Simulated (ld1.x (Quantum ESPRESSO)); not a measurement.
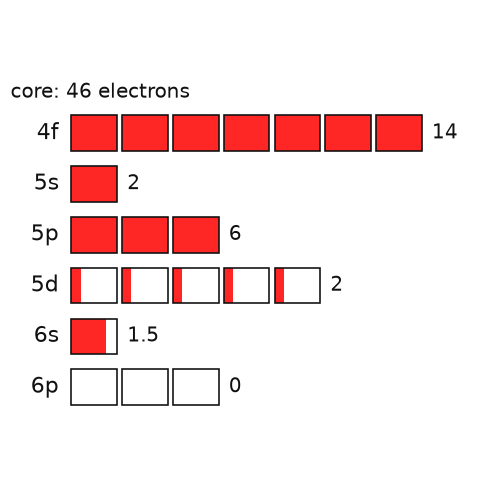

Fig. 1: The valence shells of the reference configuration: a box for each of the 2l + 1 orbitals, shaded by the share of the shell that is filled, with the electron count at the right.

**Pseudopotential generation for Hf**

Hafnium (Hf, Z = 72), core [Kr] 4d10, reference valence 4f14 5s2 5p6 5d2 6s1.5 6p0 (an ion of charge +0.5), valence charge 26. Level asked for: TM potential, PBE, scalar-relativistic, made with ld1.x (Quantum ESPRESSO) 7.5.

### Input
```
 &input
   title='Hf', zed=72., rel=1, dft='PBE', iswitch=3,
   config='[Xe] 4f14 5d2 6s1.5 6p0',
   nld=4, rlderiv=3.05, eminld=-7.0, emaxld=5.0, deld=0.02
 /
 &inputp
   pseudotype=2, tm=.true., lloc=1,
   nlcc=.true., new_core_ps=.true.,
   file_pseudopw='Hf.UPF', file_wfcaegen='ae.wfc', file_wfcncgen='nc.wfc', file_beta='beta', file_chi='chi'
 /
4
5S  1  0   2.00   0.00  1.45  1.45  0.0
5D  3  2   2.00   0.00  2.80  2.80  0.0
4F  4  3  14.00   0.00  1.15  1.15  0.0
5P  2  1   6.00   0.00  1.20  1.20  0.0
 &test
   configts(1)='4f14 5s2 5p6 5d2 6s1.5 6p0'
 /
```

Launched with:
```bash
ld1.x < Hf.in > Hf.out
```

### The program's output
```
     Program LD1 v.7.5
     --------------------------- All-electron run ----------------------------

     Hf
     scalar relativistic calculation

     atomic number is 72.00
     dft =PBE   lsd =0 sic =0 latt =0  beta=0.20 tr2=1.0E-14
     Exchange-correlation= PBE
                           (   1   4   3   4   0   0   0)
     mesh =1271 r(mesh) =  99.31870 a.u. xmin = -7.00 dx = 0.01250
     1 Ry =  13.60569312 eV, c = 137.03599908

     n l     nl                  e(Ry)          e(Ha)          e(eV)
     1 0     1S 1( 2.00)     -4798.8547     -2399.4273    -65291.7439
     2 0     2S 1( 2.00)      -820.8879      -410.4439    -11168.7483
     2 1     2P 1( 6.00)      -720.7581      -360.3790     -9806.4133
     3 0     3S 1( 2.00)      -187.2292       -93.6146     -2547.3830
     3 1     3P 1( 6.00)      -157.3209       -78.6604     -2140.4592
     4 0     4S 1( 2.00)       -37.9139       -18.9570      -515.8450
     4 1     4P 1( 6.00)       -28.1040       -14.0520      -382.3738
     3 2     3D 1(10.00)      -121.9453       -60.9727     -1659.1508
     5 0     5S 1( 2.00)        -5.1676        -2.5838       -70.3083
     5 1     5P 1( 6.00)        -2.8574        -1.4287       -38.8766
     4 2     4D 1(10.00)       -15.4321        -7.7161      -209.9649
     4 3     4F 1(14.00)        -1.4794        -0.7397       -20.1277
     5 2     5D 1( 2.00)        -0.4269        -0.2134        -5.8080
     6 0     6S 1( 1.50)        -0.5842        -0.2921        -7.9484
     6 1     6P 1( 0.00)        -0.2772        -0.1386        -3.7720

     final scf error:  3.1E-15 reached in  33 iterations

     Etot =  -30156.203808 Ry,  -15078.101904 Ha, -410296.054760 eV

     Ekin =   33046.465292 Ry,   16523.232646 Ha,  449620.065557 eV
     Encl =  -74382.831759 Ry,  -37191.415880 Ha,-1012029.982538 eV
     Eh   =   11795.162050 Ry,    5897.581025 Ha,  160481.355188 eV
     Exc  =    -614.999390 Ry,    -307.499695 Ha,   -8367.492967 eV

     normalization and overlap integrals

     s(1S/1S) =  1.000000  <r> =   0.0190  <r2> =    0.0005  r(max) =   0.0120
     s(2S/2S) =  1.000000  <r> =   0.0804  <r2> =    0.0076  r(max) =   0.0679
     s(2P/2P) =  1.000000  <r> =   0.0717  <r2> =    0.0063  r(max) =   0.0556
     s(3S/3S) =  1.000000  <r> =   0.2086  <r2> =    0.0498  r(max) =   0.1917
     s(3P/3P) =  1.000000  <r> =   0.2085  <r2> =    0.0504  r(max) =   0.1893
     s(4S/4S) =  1.000000  <r> =   0.4682  <r2> =    0.2475  r(max) =   0.4375
     s(4P/4P) =  1.000000  <r> =   0.4976  <r2> =    0.2818  r(max) =   0.4599
     s(3D/3D) =  1.000000  <r> =   0.1890  <r2> =    0.0419  r(max) =   0.1550
     s(5S/5S) =  1.000000  <r> =   1.1350  <r2> =    1.4500  r(max) =   1.0109
     s(5P/5P) =  1.000000  <r> =   1.3422  <r2> =    2.0499  r(max) =   1.1599
     s(4D/4D) =  1.000000  <r> =   0.5352  <r2> =    0.3323  r(max) =   0.4716
     s(4F/4F) =  1.000000  <r> =   0.6772  <r2> =    0.5952  r(max) =   0.4542
     s(5D/5D) =  1.000000  <r> =   2.3799  <r2> =    6.9484  r(max) =   1.6876
     s(6S/6S) =  1.000000  <r> =   3.3176  <r2> =   12.4733  r(max) =   2.8529
     s(6P/6P) =  1.000000  <r> =   4.5552  <r2> =   23.7018  r(max) =   3.8032

     ------------------------ End of All-electron run ------------------------

     --------------------- Generating NC pseudopotential ---------------------

      Generating local pot.: lloc=1, matching radius rcloc =   1.2000

      Computing core charge for nlcc:

       r > 0.53 : true rho core
      Core charge pseudized with two Bessel functions
      Integrated core pseudo-charge :  26.33

      Wfc   5S  rcut= 1.453  Using Troullier-Martins method

      Wfc   5D  rcut= 2.782  Using Troullier-Martins method

      Wfc   4F  rcut= 1.160  Using Troullier-Martins method

     ------------------- End of pseudopotential generation -------------------

     --------------------------- All-electron run ----------------------------

     Hf
     scalar relativistic calculation

     atomic number is 72.00
     dft =PBE   lsd =0 sic =0 latt =0  beta=0.20 tr2=1.0E-14
     Exchange-correlation= PBE
                           (   1   4   3   4   0   0   0)
     mesh =1271 r(mesh) =  99.31870 a.u. xmin = -7.00 dx = 0.01250
     1 Ry =  13.60569312 eV, c = 137.03599908

     n l     nl                  e(Ry)          e(Ha)          e(eV)
     1 0     1S 1( 2.00)     -4798.8547     -2399.4273    -65291.7439
     2 0     2S 1( 2.00)      -820.8879      -410.4439    -11168.7483
     2 1     2P 1( 6.00)      -720.7581      -360.3790     -9806.4133
     3 0     3S 1( 2.00)      -187.2292       -93.6146     -2547.3830
     3 1     3P 1( 6.00)      -157.3209       -78.6604     -2140.4592
     4 0     4S 1( 2.00)       -37.9139       -18.9570      -515.8450
     4 1     4P 1( 6.00)       -28.1040       -14.0520      -382.3738
     3 2     3D 1(10.00)      -121.9453       -60.9727     -1659.1508
     5 0     5S 1( 2.00)        -5.1676        -2.5838       -70.3083
     5 1     5P 1( 6.00)        -2.8574        -1.4287       -38.8766
     4 2     4D 1(10.00)       -15.4321        -7.7161      -209.9649
     4 3     4F 1(14.00)        -1.4794        -0.7397       -20.1277
     5 2     5D 1( 2.00)        -0.4269        -0.2134        -5.8080
     6 0     6S 1( 1.50)        -0.5842        -0.2921        -7.9484
     6 1     6P 1( 0.00)        -0.2772        -0.1386        -3.7720

     final scf error:  3.1E-15 reached in  33 iterations

     Etot =  -30156.203808 Ry,  -15078.101904 Ha, -410296.054760 eV

     Ekin =   33046.465292 Ry,   16523.232646 Ha,  449620.065557 eV
     Encl =  -74382.831759 Ry,  -37191.415880 Ha,-1012029.982538 eV
     Eh   =   11795.162050 Ry,    5897.581025 Ha,  160481.355188 eV
     Exc  =    -614.999390 Ry,    -307.499695 Ha,   -8367.492967 eV

     normalization and overlap integrals

     s(1S/1S) =  1.000000  <r> =   0.0190  <r2> =    0.0005  r(max) =   0.0120
     s(2S/2S) =  1.000000  <r> =   0.0804  <r2> =    0.0076  r(max) =   0.0679
     s(2P/2P) =  1.000000  <r> =   0.0717  <r2> =    0.0063  r(max) =   0.0556
     s(3S/3S) =  1.000000  <r> =   0.2086  <r2> =    0.0498  r(max) =   0.1917
     s(3P/3P) =  1.000000  <r> =   0.2085  <r2> =    0.0504  r(max) =   0.1893
     s(4S/4S) =  1.000000  <r> =   0.4682  <r2> =    0.2475  r(max) =   0.4375
     s(4P/4P) =  1.000000  <r> =   0.4976  <r2> =    0.2818  r(max) =   0.4599
     s(3D/3D) =  1.000000  <r> =   0.1890  <r2> =    0.0419  r(max) =   0.1550
     s(5S/5S) =  1.000000  <r> =   1.1350  <r2> =    1.4500  r(max) =   1.0109
     s(5P/5P) =  1.000000  <r> =   1.3422  <r2> =    2.0499  r(max) =   1.1599
     s(4D/4D) =  1.000000  <r> =   0.5352  <r2> =    0.3323  r(max) =   0.4716
     s(4F/4F) =  1.000000  <r> =   0.6772  <r2> =    0.5952  r(max) =   0.4542
     s(5D/5D) =  1.000000  <r> =   2.3799  <r2> =    6.9484  r(max) =   1.6876
     s(6S/6S) =  1.000000  <r> =   3.3176  <r2> =   12.4733  r(max) =   2.8529
     s(6P/6P) =  1.000000  <r> =   4.5552  <r2> =   23.7018  r(max) =   3.8032

     ------------------------ End of All-electron run ------------------------

     Computing logarithmic derivative in   3.05599

 %%%%%%%%%%%%%%%%%%%%%%%%%%%%%%%%%%%%%%%%%%%%%%%%%%%%%%%%%%%%%%%%%%%%%%%%%%%%%%
     Error in routine run_pseudo (1):
     Errors in PS-KS equation
 %%%%%%%%%%%%%%%%%%%%%%%%%%%%%%%%%%%%%%%%%%%%%%%%%%%%%%%%%%%%%%%%%%%%%%%%%%%%%%

     stopping ...
```

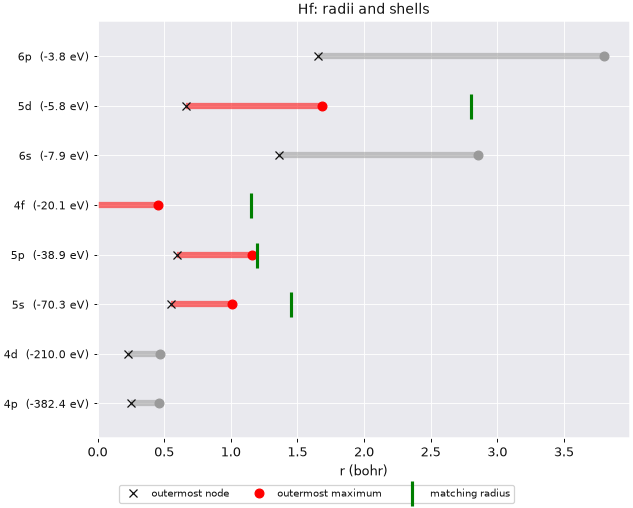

Fig. 2: Outer shells of the all-electron reference atom: each bar runs from the outermost node (or the nucleus) to the outermost maximum of u(r); the tick is the radius chosen for the pseudo-wave. Shells without a tick have no pseudo-wave of their own. Levels, nodes and maxima are from ld1.x, scalar-relativistic.

- Radii against the shells: 5s: 1.45 bohr, outside the maximum; 5p: 1.20 bohr, outside the maximum; 4f: 1.15 bohr, outside the maximum; 5d: 2.80 bohr, outside the maximum.

### What the run reported

| quantity | value |
| --- | --- |
| outcome | ended with an error |
| hardware | 1 CPU thread, shared host |
| wall time | 0.77 s |

### Diagnosis

The generator stopped with the message “run_pseudo: Errors in PS-KS equation”. In words: the pseudo-atom solver did not find the valence states with the expected number of nodes, which is the usual sign of a ghost state.
